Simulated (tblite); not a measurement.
## Run report: C5H14OSSi2, frequency calculation

C5H14OSSi2, computed with GFN2-xTB harmonic vibrations, gas phase (tblite 0.8.0).

It belongs to a series of runs on one base structure; here: H on Si replaced by isopropenyl.

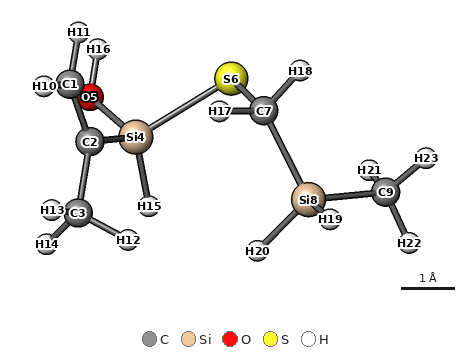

The structure (ball-and-stick view, seen at a tilt; atoms are numbered from 1 in the order of the input).

### Summary

```json
{"quantity": "outcome", "value": "converged"}
{"quantity": "total energy", "value": "−779.3583 eV"}
{"quantity": "zero-point energy", "value": "108.4060 kcal/mol"}
{"quantity": "hardware", "value": "1 CPU thread, shared host"}
{"quantity": "wall time", "value": "1.5 s"}
{"quantity": "peak memory", "value": "0.18 GiB"}
```

### The input
```
{"job": {"kind": "ir", "xc": "GFN2-xTB", "basis": "xTB"}, "charge": 0, "multiplicity": 1}
C     -2.701838     0.442553     1.109384
C     -2.115926    -0.021831     0.013083
C     -2.283691    -1.447276    -0.416593
Si    -1.012278     1.072774    -1.068443
O     -1.776163     2.385775    -1.639200
S      0.631628     1.780379     0.123972
C      1.060562     0.294170     1.103458
Si     2.095933    -0.963381     0.113885
C      3.706216    -0.138477    -0.442393
H     -3.330135    -0.176604     1.733435
H     -2.580843     1.464064     1.433251
H     -1.315432    -1.946546    -0.454615
H     -2.932581    -1.992723     0.265845
H     -2.713258    -1.483770    -1.416660
H     -0.547199     0.379478    -2.260829
H     -1.693296     3.237403    -1.218017
H      0.128334    -0.130167     1.469986
H      1.613246     0.676194     1.959432
H      2.333619    -2.106434     1.005454
H      1.312597    -1.405328    -1.048200
H      3.500756     0.784680    -0.978056
H      4.275844    -0.787427    -1.100794
H      4.339153     0.109479     0.405617
```

The first line tells a small driver script what to run in tblite; the rest is the geometry in Å.

Command:
```bash
OMP_NUM_THREADS=1 python <driver script> task.json out
```

### Output
```
mode    cm-1     km/mol
  1     -25.1     50.04
  2      24.2     21.79
  3      33.9      0.10
  4      39.7      1.77
  5      82.6     15.00
  6      93.9      8.85
  7     109.9      3.91
  8     137.5      4.29
  9     149.9      3.03
 10     160.0      0.85
 11     169.6      5.87
 12     223.1      4.68
 13     236.2      9.59
 14     303.0     11.89
 15     385.8     20.14
 16     397.6      6.88
 17     451.0     46.06
 18     500.1     54.88
 19     559.8      2.58
 20     620.6    129.67
 21     637.5     63.40
 22     648.5     54.09
 23     673.7     57.19
 24     681.6     16.61
 25     701.4    106.49
 26     718.1     36.03
 27     770.4     95.25
 28     778.0    123.42
 29     798.9    365.51
 30     803.6    227.45
 31     827.3     83.50
 32     846.8    222.68
 33     907.6     86.13
 34     916.4    117.87
 35     964.5      8.27
 36    1015.7     16.41
 37    1041.8      0.31
 38    1081.0     15.54
 39    1179.5      0.90
 40    1224.3      4.79
 41    1368.7     20.04
 42    1399.1      3.97
 43    1423.3      1.19
 44    1441.6      1.87
 45    1473.8      0.44
 46    1478.2      0.41
 47    1481.2      5.08
 48    1489.9      2.61
 49    1683.1      6.55
 50    2207.9    425.31
 51    2220.5    195.83
 52    2310.4    252.03
 53    2988.1     10.29
 54    2996.4     30.80
 55    3001.4      9.52
 56    3014.7     20.77
 57    3023.8     31.86
 58    3032.7     20.01
 59    3035.0     16.03
 60    3043.9     23.89
 61    3063.4     50.55
 62    3096.9     39.84
 63    3662.4     36.42
```

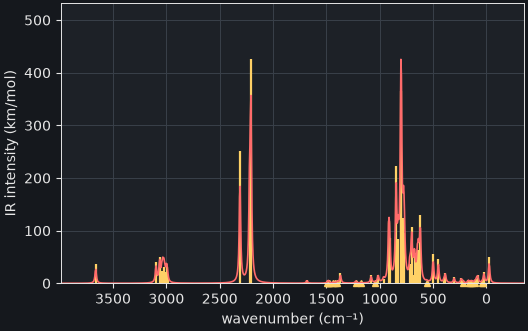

Harmonic infrared spectrum, unscaled: sticks (degenerate modes added up, dark ones marked on the axis) with a Lorentzian envelope of 16 cm⁻¹ full width, scaled to the tallest stick; imaginary modes are drawn at negative wavenumbers. 63 modes from 25i to 3662 cm⁻¹, 1 imaginary beyond 8i (25i cm⁻¹): not a clean minimum; so soft a mode can be a shallow saddle, an incomplete relaxation or noise of the force constants. The strongest line is at 2208 cm⁻¹ (425 km/mol).

Hardware used: one thread of Arm Neoverse V1. The machine was shared with other jobs.
